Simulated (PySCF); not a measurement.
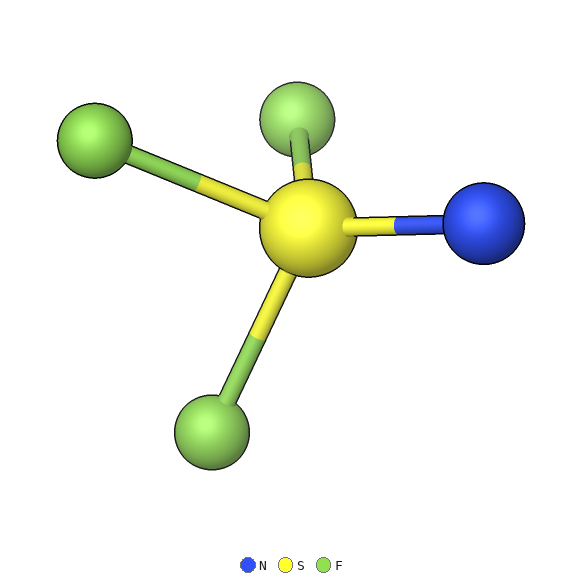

The picture shows a molecular structure as a ball-and-stick model.

The computed structure is the end point of a PBE0-D3(BJ)/def2-SVP optimisation. No frequency run is at hand to confirm it as a minimum.

What does the picture show?

The molecule is NSF3. The point group is C3v.

Timing: the PBE0-D3(BJ)/def2-SVP geometry optimisation behind this (5 atoms in its input) took 39 s of wall time on one thread (processor not recorded).
